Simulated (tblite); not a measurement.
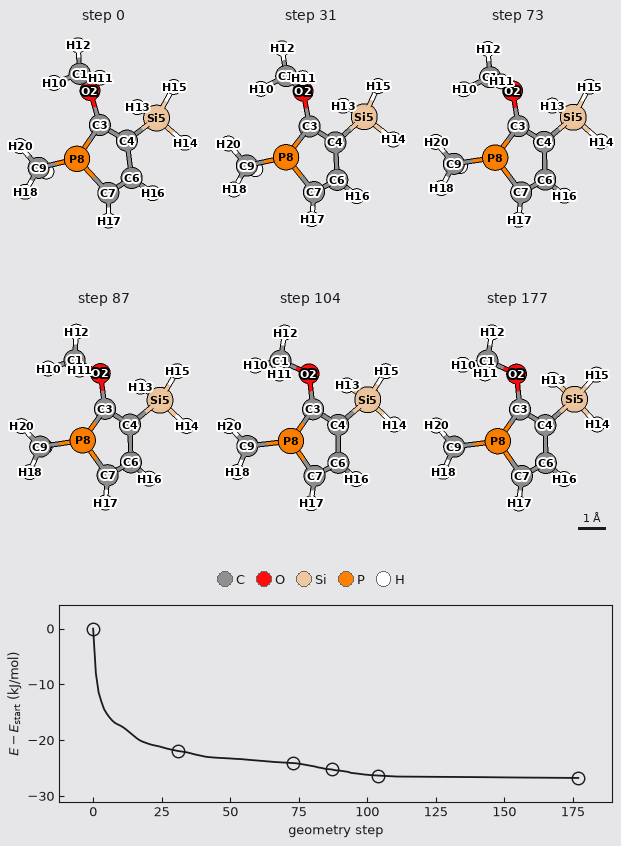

Frames of a relaxation of C₆H₁₁OPSi, marked on the history of the run. A ball-and-stick model, seen at a tilt.

These are results of GFN2-xTB geometry optimisation, gas phase (tblite), not measurements. 

What happens along the run?

Answer. The largest move after the best rigid fit is that of an H atom, 1.19 Å. By element the largest moves are H 1.19 Å, O 0.54 Å, C 0.39 Å, P 0.27 Å, Si 0.17 Å. Some distances before and after: C–P 1.867 → 1.803 Å, C–P 1.875 → 1.835 Å, C–Si 1.834 → 1.873 Å, C–O 1.441 → 1.404 Å. Among the angles between lasting bonds that change: Si–C–C 119.4° → 125.8°, C–O–C 113.2° → 116.9°, P–C–H 125.7° → 122.4°. Among other motions, torsion angles change about C–O by about 50°. The energy falls by 26.8 kJ/mol in 177 geometry steps. From step 0 to 31: an H atom moves most (0.28 Å), energy −21.9 kJ/mol. From step 31 to 73: an H atom moves most (0.36 Å), energy −2.14 kJ/mol. From step 73 to 87: H atoms move most (0.36 Å), energy −1.16 kJ/mol. From step 87 to 104: H atoms move most (0.32 Å), energy −1.10 kJ/mol. From step 104 to 177: an H atom moves most (0.27 Å), energy −0.43 kJ/mol.

Cost: the GFN2-xTB geometry optimisation behind this (20 atoms in its input) took 2 s of wall time on one thread of Intel Xeon Platinum 8375C, with a peak memory of 0.18 GiB. The host was shared, so the time is rough.
